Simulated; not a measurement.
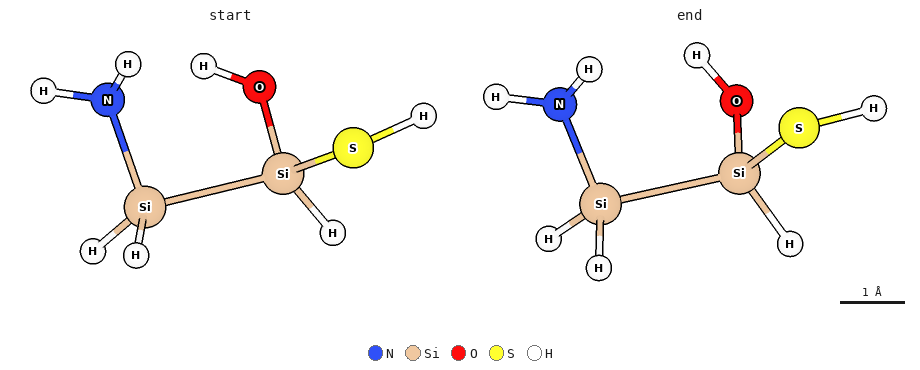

The structure of Si2NH7SO before (left) and after (right) a relaxation, at one scale.

The picture is a ball-and-stick view, seen face on.

The start comes from PBE-D4/def2-SVP.

These are results of RKS PBE0-D4/def2-TZVP, not measurements. (force threshold 0.005 eV/Å; at most 150 steps)

What changed between the two?

An H atom moves most after the best rigid fit: 0.73 Å. Largest moves by element: H 0.73 Å, O 0.46 Å, S 0.39 Å, N 0.33 Å, Si 0.10 Å. Some distances before and after: N–Si 1.784 → 1.732 Å, O–Si 1.684 → 1.650 Å, H–O 0.992 → 0.961 Å, S–Si 2.173 → 2.148 Å. Among the angles between lasting bonds that change: Si–Si–O 98.6° → 109.5°, Si–O–H 106.3° → 115.1°, N–Si–Si 95.5° → 102.9°. Among other motions, groups turn about Si–Si by about 20°. After 26 accepted moves (27 points after the start) the energy has fallen by 0.109 eV. Largest force component: 1 eV/Å at the start, 0.0015 eV/Å at the end. The line search rejected the trial step at point 26 of the run, counted from 0.

Timing: the PBE0-D4/def2-TZVP relaxation behind this (12 atoms in its input) took 1.8 min (wall time) on 4 threads of Arm Neoverse V2. Command: `dft run in.yaml --threads 4 --pin off --events-out ev --progress --plain --max-ram 10444MiB`. The host was shared, and the program was a development build.
